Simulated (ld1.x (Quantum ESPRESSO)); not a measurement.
# Pseudopotential generation, with input and output: In

- system: indium (In, Z = 49), core [Kr] 4d10, reference valence 5s1.5 5p1.5, valence charge 3.
- method: ultrasoft potential, PBEsol, scalar-relativistic, made with ld1.x (Quantum ESPRESSO) 7.5

**Input**
```
 &input
   title='In', zed=49., rel=1, dft='PBESOL', iswitch=3,
   config='[Kr] 4d10 5s1.5 5p1.5 5d-2',
   nld=3, rlderiv=2.30, eminld=-3.0, emaxld=5.0, deld=0.02
 /
 &inputp
   pseudotype=3, tm=.true., lloc=-1, rcloc=1.30,
   nlcc=.true., new_core_ps=.true., rcore=1.15,
   which_augfun='PSQ', rmatch_augfun=1.40,
   file_pseudopw='In.UPF', file_wfcaegen='ae.wfc', file_wfcncgen='nc.wfc', file_beta='beta', file_chi='chi', file_wfcusgen='us.wfc'
 /
6
5S  1  0   1.50   0.00  1.50  2.00  0.0
5S  1  0   0.00   1.15  1.50  2.00  0.0
5P  2  1   1.50   0.00  1.80  2.10  0.0
5P  2  1   0.00   2.65  1.80  2.10  0.0
5D  3  2  -2.00   0.10  1.40  1.75  0.0
5D  3  2  -2.00   1.90  1.40  1.75  0.0
 &test
   configts(1)='5s1.5 5p1.5'
 /
```

Command:
```bash
ld1.x < In.in > In.out
```

**The program's output**
```
     Program LD1 v.7.5
     --------------------------- All-electron run ----------------------------

     In
     scalar relativistic calculation

     atomic number is 49.00
     dft =PBESOL   lsd =0 sic =0 latt =0  beta=0.20 tr2=1.0E-14
     Exchange-correlation= PBESOL
                           (   1   4  10   8   0   0   0)
     mesh =1241 r(mesh) = 100.30140 a.u. xmin = -7.00 dx = 0.01250
     1 Ry =  13.60569312 eV, c = 137.03599908

     n l     nl                  e(Ry)          e(Ha)          e(eV)
     1 0     1S 1( 2.00)     -2038.8787     -1019.4394    -27740.3586
     2 0     2S 1( 2.00)      -305.3503      -152.6751     -4154.5024
     2 1     2P 1( 6.00)      -274.1217      -137.0609     -3729.6158
     3 0     3S 1( 2.00)       -57.9750       -28.9875      -788.7906
     3 1     3P 1( 6.00)       -47.7502       -23.8751      -649.6744
     4 0     4S 1( 2.00)        -8.8471        -4.4236      -120.3712
     4 1     4P 1( 6.00)        -5.7979        -2.8989       -78.8841
     3 2     3D 1(10.00)       -31.8648       -15.9324      -433.5433
     4 2     4D 1(10.00)        -1.4277        -0.7138       -19.4246
     5 0     5S 1( 1.50)        -0.6447        -0.3223        -8.7713
     5 1     5P 1( 1.50)        -0.2126        -0.1063        -2.8922

     final scf error:  8.3E-15 reached in  26 iterations

     Etot =  -11757.708154 Ry,   -5878.854077 Ha, -159971.768968 eV

     Ekin =   12254.345088 Ry,    6127.172544 Ha,  166728.858685 eV
     Encl =  -28432.537414 Ry,  -14216.268707 Ha, -386844.378758 eV
     Eh   =    4734.002860 Ry,    2367.001430 Ha,   64409.390159 eV
     Exc  =    -313.518688 Ry,    -156.759344 Ha,   -4265.639053 eV

     normalization and overlap integrals

     s(1S/1S) =  1.000000  <r> =   0.0297  <r2> =    0.0012  r(max) =   0.0192
     s(2S/2S) =  1.000000  <r> =   0.1286  <r2> =    0.0195  r(max) =   0.1090
     s(2P/2P) =  1.000000  <r> =   0.1122  <r2> =    0.0154  r(max) =   0.0870
     s(3S/3S) =  1.000000  <r> =   0.3488  <r2> =    0.1392  r(max) =   0.3153
     s(3P/3P) =  1.000000  <r> =   0.3473  <r2> =    0.1400  r(max) =   0.3075
     s(4S/4S) =  1.000000  <r> =   0.8479  <r2> =    0.8143  r(max) =   0.7658
     s(4P/4P) =  1.000000  <r> =   0.9218  <r2> =    0.9727  r(max) =   0.8152
     s(3D/3D) =  1.000000  <r> =   0.3245  <r2> =    0.1251  r(max) =   0.2581
     s(4D/4D) =  1.000000  <r> =   1.1809  <r2> =    1.6758  r(max) =   0.9354
     s(5S/5S) =  1.000000  <r> =   2.5783  <r2> =    7.6297  r(max) =   2.1344
     s(5P/5P) =  1.000000  <r> =   3.6008  <r2> =   15.2892  r(max) =   2.8100

     ------------------------ End of All-electron run ------------------------

     --------------------- Generating US pseudopotential ---------------------

      Generating local potential from pseudized AE potential:
      Matching radius rcloc =   1.3000

      Local pseudo, rcloc= 1.295 Estimated cut-off energy=    14.99 Ry

      Computing core charge for nlcc:

       r > 1.16 : true rho core
      Core charge pseudized with two Bessel functions
      Integrated core pseudo-charge :  24.36
      Wfc-us  5S rcutus= 1.980  Estimated cut-off energy=    10.98 Ry
      Wfc-us  5S rcutus= 1.980  Estimated cut-off energy=    13.61 Ry
      Wfc-us  5P rcutus= 2.082  Estimated cut-off energy=    16.25 Ry
      Wfc-us  5P rcutus= 2.082  Estimated cut-off energy=    20.62 Ry
      Wfc-us  5D rcutus= 1.747  Estimated cut-off energy=    62.17 Ry
      Wfc-us  5D rcutus= 1.747  Estimated cut-off energy=    69.84 Ry

     Q pseudized with Bessel functions
     Expected ecutrho=     237.1260 due to l1=  2   l2=  2

 %%%%%%%%%%%%%%%%%%%%%%%%%%%%%%%%%%%%%%%%%%%%%%%%%%%%%%%%%%%%%%%%%%%%%%%%%%%%%%
     Error in routine chargeps (1):
     negative rho
 %%%%%%%%%%%%%%%%%%%%%%%%%%%%%%%%%%%%%%%%%%%%%%%%%%%%%%%%%%%%%%%%%%%%%%%%%%%%%%

     stopping ...
```

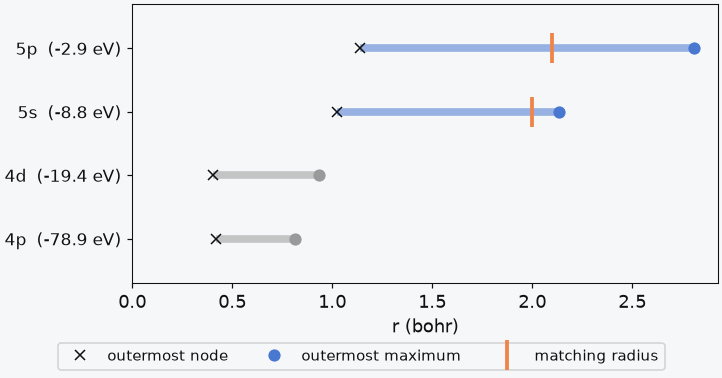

Figure 1. Outer shells of the all-electron reference atom: each bar runs from the outermost node (or the nucleus) to the outermost maximum of u(r); the tick is the radius chosen for the pseudo-wave. Shells without a tick have no pseudo-wave of their own. Levels, nodes and maxima are from ld1.x, scalar-relativistic.

- Radii against the shells: 5s: 2.00 bohr, between node and maximum; 5p: 2.10 bohr, between node and maximum.

**Outcome**

- outcome: ended with an error
- hardware: 1 CPU thread, shared host

**Diagnosis**

The generator stopped with the message “chargeps: negative rho”. In words: the spherical valence density built from the smooth waves and the augmentation charge turned negative at some radius.

Cost: the run behind this lasted 0.15 s of wall time on one thread (processor not recorded).
